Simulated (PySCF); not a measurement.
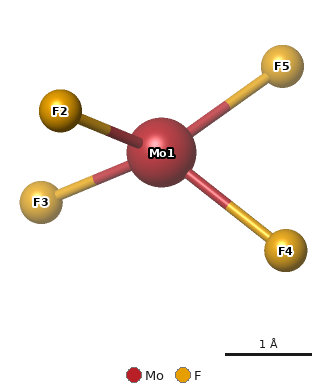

Starting structure of MoF4 (multiplicity 3). A ball-and-stick model, seen at a tilt.

The start comes from GFN2-xTB. Its atoms were then displaced at random by about 0.03 Å.

These are results of PBE0-D3(BJ)/def2-SVP geometry optimisation, gas phase in PySCF 2.14.0, density-fitted response routines, not measurements.

```xyz
5

Mo    0.0610   -0.0775    0.0126
F     0.4639   -0.0255    1.7634
F     1.7650    0.0028   -0.1873
F    -1.0575    1.1852   -0.8055
F    -1.1576   -1.1955   -0.8452
```

What does the optimiser find from here?

Over 10 geometry steps the energy falls by 95.7 kJ/mol. The largest move after the best rigid fit is that of F5, 0.47 Å. By element the largest moves are F 0.47 Å, Mo 0.08 Å. Near-neighbour distances that change, for instance: Mo1–F3 1.718 → 1.846 Å, Mo1–F2 1.797 → 1.845 Å, Mo1–F4 1.875 → 1.846 Å, Mo1–F5 1.863 → 1.846 Å. Bond angles that change, for instance: F4–Mo1–F5 79.2° → 110.2°, F2–Mo1–F3 83.7° → 109.0°, F3–Mo1–F5 128.6° → 109.7°.

Final geometry:

```xyz
5

Mo    0.0081   -0.0256   -0.0131
F     0.0240   -0.0449    1.8322
F     1.7480   -0.0325   -0.6303
F    -0.8243    1.5092   -0.6112
F    -0.8810   -1.5166   -0.6397
```

The end point in the same view:

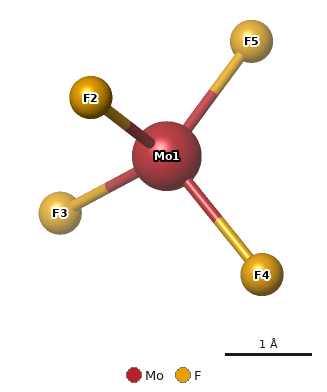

Cost: the PBE0-D3(BJ)/def2-SVP geometry optimisation behind this (5 atoms in its input) took 2.3 min of wall time on one thread of Intel Xeon at 2.7 GHz, with a peak memory of 0.37 GiB. The host was shared, so the time is rough.
